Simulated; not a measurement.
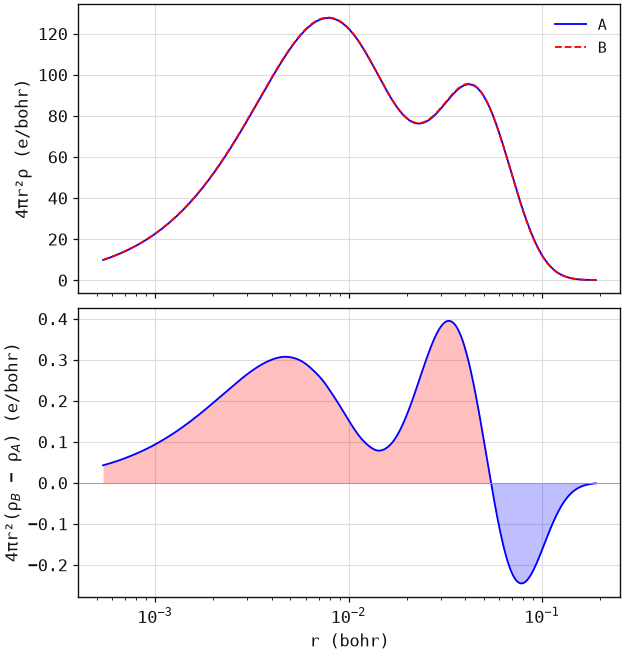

The neptunium ion Np⁸⁶⁺ in [He] 2s2 2p3 (high spin) was computed by two methods: Slater X-alpha with alpha = 0.648; Slater X-alpha with alpha = 0.9. Both runs are scalar-relativistic, spin-polarised and spherical. Computed with the in-house radial solver.

The plot shows both radial densities and the radial density of run B less that of run A; on the logarithmic r axis, areas aren't charges.

A is Slater X-alpha with alpha = 0.648 and B is Slater X-alpha with alpha = 0.9.

How do the two densities differ?

B holds 0.012 electrons more than A where the difference is positive (most at r = 0.033 bohr) and as many fewer where it is negative (most at r = 0.078 bohr), out of 7 electrons.

Time and hardware: two timed runs behind this took 0.08 s of wall time each, on one thread (processor not recorded).
